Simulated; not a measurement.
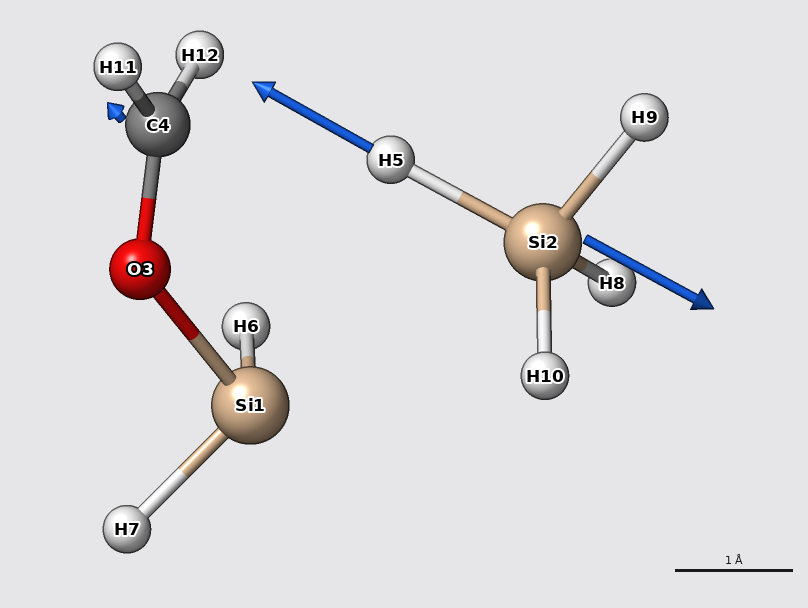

Arrows show the forces on the atoms, 2 Å of arrow for 1 eV/Å; forces under a tenth of the largest aren't drawn. Level of theory: PBE0-D4/def2-SVP.

Question: Along which bond is the force strongest?

Answer: Si2–H5, now 1.490 Å: the forces push its atoms apart, so a first step downhill lengthens it.

List the force components in the frame of the picture (x right, y up, z towards the viewer), in eV/Å.

```json
{"atom": "Si1", "Fx": "0.02", "Fy": "−0.05", "Fz": "−0.01"}
{"atom": "Si2", "Fx": "0.56", "Fy": "−0.30", "Fz": "0.03"}
{"atom": "O3", "Fx": "0.02", "Fy": "−0.02", "Fz": "−0.02"}
{"atom": "C4", "Fx": "−0.07", "Fy": "0.08", "Fz": "0.04"}
{"atom": "H5", "Fx": "−0.52", "Fy": "0.29", "Fz": "−0.03"}
{"atom": "H6", "Fx": "−0.01", "Fy": "0.00", "Fz": "−0.01"}
{"atom": "H7", "Fx": "0.00", "Fy": "0.01", "Fz": "0.00"}
{"atom": "H8", "Fx": "0.01", "Fy": "0.00", "Fz": "0.01"}
{"atom": "H9", "Fx": "0.00", "Fy": "0.01", "Fz": "0.00"}
{"atom": "H10", "Fx": "−0.01", "Fy": "0.00", "Fz": "0.01"}
{"atom": "H11", "Fx": "0.00", "Fy": "0.00", "Fz": "−0.01"}
{"atom": "H12", "Fx": "−0.01", "Fy": "−0.01", "Fz": "0.01"}
```

The PBE0-D4/def2-SVP run behind this (12 atoms in its input) took 1.7 min of wall time on 4 threads of Arm Neoverse N1. The command was `dft run in.yaml --threads 4 --pin off --events-out ev --progress --plain --max-ram 9574MiB`. The host was shared, and the program was a development build.
